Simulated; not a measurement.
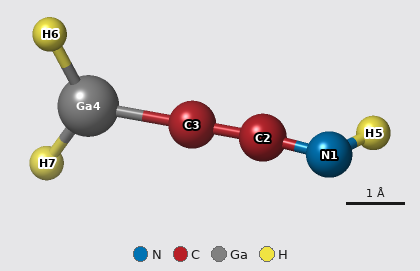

Figure 1. The structure (ball-and-stick view, seen at a tilt; atoms are numbered from 1 in the order of the input). Sticks mark near contacts.

C₂H₃GaN: single-point calculation

System: C₂H₃GaN, multiplicity 2.
Method: HF/def2-SVP, UHF.

The geometry was optimised with r2SCAN/def2-SVP.

Input file:
```yaml
crystal:
  periodic: [false, false, false]
  atoms:
    - {symbol: N, position_ang: [0.607917, 2.420238, -0.539068]}
    - {symbol: C, position_ang: [0.213702, 1.245208, -0.370641]}
    - {symbol: C, position_ang: [-0.070139, 0.002218, -0.255074]}
    - {symbol: Ga, position_ang: [-0.480923, -1.829593, -0.091972]}
    - {symbol: H, position_ang: [-0.025843, 3.163254, -0.232570]}
    - {symbol: H, position_ang: [-0.062196, -2.557342, 1.218269]}
    - {symbol: H, position_ang: [-1.222917, -2.517883, -1.274144]}
basis:
  gaussian: {orbitals: def2-SVP}
magnetization: {spin_polarized: true, initial_magnetization: 1}
hamiltonian: {xc: hf}
```

Launch command:
```bash
dft run in.yaml --threads 1 --pin off --max-ram 3480MiB --events-out events.jsonl --progress --plain --runs-dir runs
```

Log:
```
Functional definition: HF
  name "HF"
  exchange = exact_x
  correlation = 0
910 factors; integrals over basis functions are off by at most 1.1e-3 eV
mean field evaluation 1: about -55909.4548 eV, gradient 1.8e1 eV
mean field evaluation 2: about -55909.4599 eV, gradient 1.8e1 eV
mean field evaluation 4: about -55912.0316 eV, gradient 3.2e0 eV
mean field evaluation 8: about -55912.2522 eV, gradient 4.5e-1 eV
mean field evaluation 16: about -55910.3970 eV, gradient 8.6e0 eV
mean field -55912.26946744 eV, -2054.7380042312 hartree, gradient 1.9e-5 eV, S^2 0.920529; 0 other end points of the search recorded, 0 dependent functions left out
reference -55912.26946744 eV, -2054.7380042312 hartree; 27, 26 occupied and 62, 63 virtual orbitals, 910 factors
Total energy: -55912.26946744 eV, -2054.7380042312 hartree
```

Key numbers:

- outcome: converged
- total energy: −2054.738004 hartree
- basis functions: 89
- ⟨S²⟩: 0.921
- SCF solution under orbital rotations: stable
- hardware: 1 thread of Arm Neoverse V1, 24 GiB of memory available, shared host
- wall time: 2.6 s
- peak memory: 0.19 GiB

⟨S²⟩ is 0.92 against 0.75 for a pure state: the solution is spin-contaminated.
